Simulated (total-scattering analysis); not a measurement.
# G(r) of liquid Zr

Liquid Zr at 1420 K, in a periodic box of 1000 atoms; classical molecular dynamics, EAM Zr potential (Mendelev and Ackland, Philos. Mag. Lett. 87, 349 (2007)). The density is 6.17 g/cm³. All curves are averages over 8.0 ps. How it was made: 1000 atoms placed at random at 6.06 g/cm³, melted at 2870 K for 8 ps, cooled at 100 K/ps. This is an undercooled liquid, since Zr melts at about 2128 K.

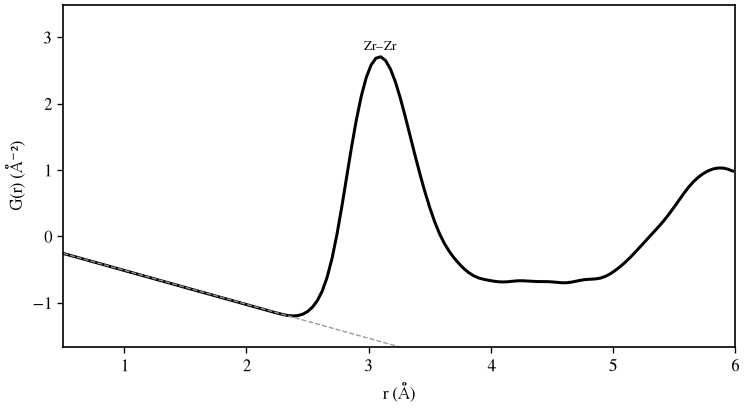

The first peak marks the nearest neighbours, whose g(r) is highest at 3.06 Å; up to the first minimum of g(r), at 4.08 Å, there are 11.8 of them. g(r) is still 0.7 there, so the count depends on where the shell is taken to end. The dashed line is −4πρ₀r, with 0.0407 atoms per Å³; G(r) runs along it at small r, where there are no pairs. The curve includes the broadening of a measurement up to Q = 30 Å⁻¹ with a Lorch window.

Values given without a source come from calculations.

Run time: 53 s on 1 thread of Intel Xeon 6975P-C (Granite Rapids), shared host (LAMMPS, dynamics of 37434 steps in all, Zr, 1000 atoms).
